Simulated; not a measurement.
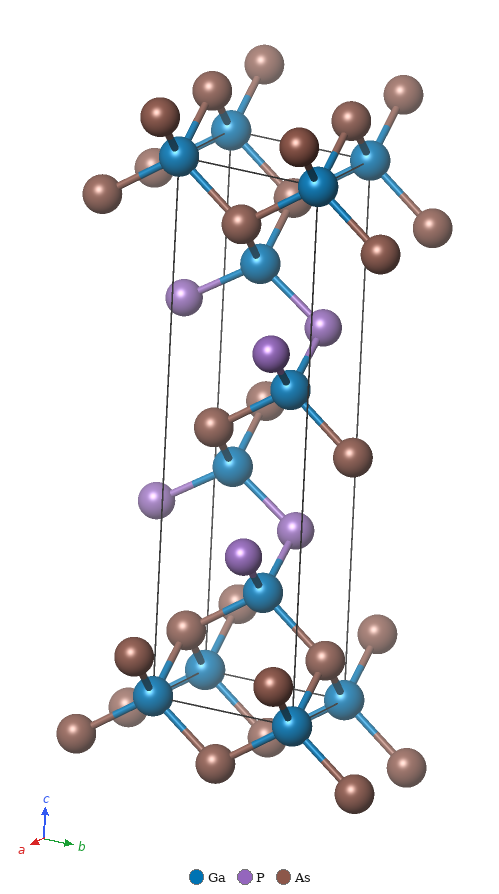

A ball-and-stick rendering, viewed slightly off an axis. The cell (the run's own, in a reduced setting) is drawn as a box. Some neighbours outside the box are added.

```yaml
crystal:
  lattice:
    - [0.00000, -3.99126, 0.00000]
    - [3.99126, 0.00000, 0.00000]
    - [-1.99563, 1.99563, 14.13698]
  atoms:
    - { symbol: Ga, position: [0.60296, 0.60296, 0.20592] }
    - { symbol: Ga, position: [0.00000, 0.00000, 0.00000] }
    - { symbol: Ga, position: [0.39704, 0.39704, 0.79408] }
    - { symbol: Ga, position: [0.80141, 0.80141, 0.60282] }
    - { symbol: Ga, position: [0.19859, 0.19859, 0.39718] }
    - { symbol: P, position: [0.34923, 0.84923, 0.69846] }
    - { symbol: P, position: [0.15077, 0.65077, 0.30154] }
    - { symbol: As, position: [0.94855, 0.44855, 0.89709] }
    - { symbol: As, position: [0.75000, 0.25000, 0.50000] }
    - { symbol: As, position: [0.55145, 0.05145, 0.10291] }
```

Computational set-up: DFT PBEsol, scalar-relativistic, plane waves, PAW, 420 eV cutoff, k-points about 0.22 Å⁻¹ apart, Gaussian smearing of 0.02 eV, no spin polarisation.

Q: State the Bader charges by element.

A: Ga +0.65 to +0.72 e; As -0.66 e; P -0.78 e.

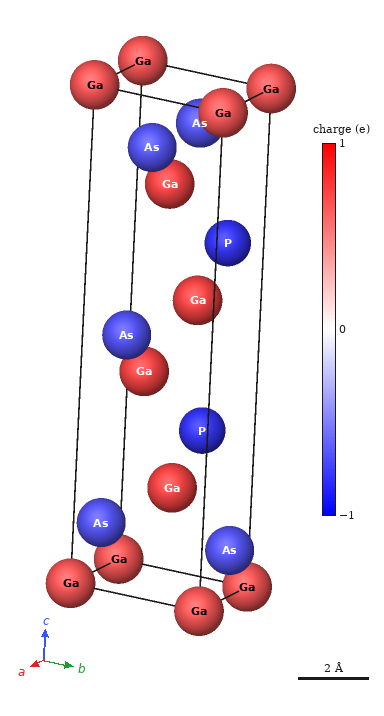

The atoms coloured by those charges.

Provenance: a structure type filled with these elements by a generator (whether the compound takes this form wasn't checked). Earlier steps of the study, as a rule a relaxation of our own, may have changed the cell and positions, so they can lie some per cent off the listed ones. It was run through an electronic-structure code as a DFT input.

Cost: the PBEsol single point behind this (10 atoms in its input) took 6.6 min on 4 threads of Intel Xeon Platinum 8259CL (Skylake/Cascade Lake), with a peak memory of 3.3 GiB. The command was `dft run input.yaml --threads 4 --pin off --max-ram 8192MiB --backend cpu --events-out ev --progress --plain --runs-dir out`. The host was shared with other jobs. The program was a development build.
